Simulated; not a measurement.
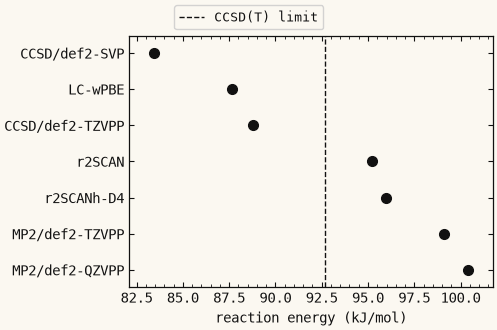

Electronic reaction energy of AlPH₃F ([F][AlH][PH2]) + BH₂F (BF) → AlBH₂F₂ (F[BH][AlH][F]) + PH₃ (P) (SMILES in brackets) at several levels (functionals in def2-TZVPP unless a basis is named), isolated molecules at PBE0-D4 triple-zeta geometries, minima by their frequencies, no zero-point or thermal terms. The line is frozen-core CCSD(T) at the basis limit (MP2 extrapolated from triple and quadruple zeta, plus CCSD(T) less MP2 in a smaller set). No dispersion term is added to LC-wPBE and r2SCAN. The distance of CCSD/def2-SVP, CCSD/def2-TZVPP, MP2/def2-TZVPP and MP2/def2-QZVPP to the limit includes basis error.

### What range do the values span, the line included?

From 83.4 kJ/mol (CCSD/def2-SVP) to 100.4 kJ/mol (MP2/def2-QZVPP).

### What do zero-point energy and temperature add?

Zero-point change −3.0 kJ/mol; at 298.15 K and 1 bar the CCSD(T) limit plus thermal terms gives an enthalpy of reaction of 90.6 and a free energy of 89.1 kJ/mol (harmonic PBE0-D4 modes, ideal gas).

Caveats: one conformer of each flexible molecule.
